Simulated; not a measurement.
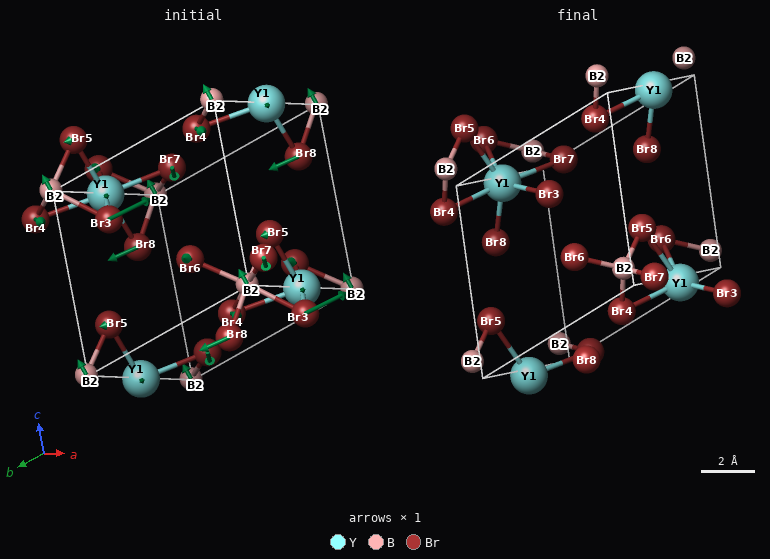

The structure of crystalline YBBr6 (built on the LaAlH6-166 type type) before (left) and after (right) a relaxation, at one scale. The green arrows give the displacements (the part carried along by the change of the cell is left out), at their true length.

The picture is a ball-and-stick view of the cell of the calculation, reduced to other axes, seen from a free direction. Lengths and directions refer to the drawn axes.

Case: shaken.

Method: DFT, PBEsol, plane waves, PAW. (plane-wave cutoff 420 eV; k-point mesh 4 × 4 × 4; occupations fermi dirac; smearing width 0.05 eV; no spin polarisation; cell and atoms relaxed; force threshold 0.01 eV/Å; at most 120 steps)

**Summarise the run.**

The energy falls by 2.582 eV per cell of the calculation in 41 accepted moves (48 points after the start). The largest force component goes from 0.66 to 0.0065 eV/Å. Pressure: −1.31 GPa at the start and 0.00 GPa at the end. The line search rejected the trial steps at points 1, 28, 30, 46 of the run, counted from 0. The SCF was repeated 3 times at an unchanged geometry on a basis and grid sized afresh for the cell, which shifted the energy by 28.1 meV per cell of the calculation at most. The atom that moves furthest relative to the cell is Br3 (2.17 Å along [2 −1 0]). By element the largest moves are Br 2.17 Å, B 0.67 Å, Y 0.21 Å. The volume changes by +12.4 %, with a 6.510 → 6.676 Å (+2.5 %), b 7.242 → 7.038 Å (−2.8 %), c 7.287 → 7.389 Å (+1.4 %), α 110.8° → 114.3°, β 107.6° → 92.7°, γ 107.1° → 101.3°. Near-neighbour distances that change, for instance: Br3–Br8 3.212 → 6.437 Å, B2–Br8 2.407 → 4.126 Å, B2–Br3 2.461 → 4.121 Å, Br4–Br7 4.819 → 3.342 Å. Near contacts open, among them: B2–Br3 (2.46 → 4.12 Å), B2–Br8 (2.41 → 4.13 Å). Among the angles between lasting bonds that change: Br4–B2–Br7 177.0° → 111.7°, Br5–Y1–Br8 177.8° → 144.8°, Br3–Y1–Br6 177.1° → 145.0°. The space group stays P1 (No. 1). The run took 7.2 min on 4 threads of Arm Neoverse V1, with other jobs on the host, peak memory 0.91 GiB.
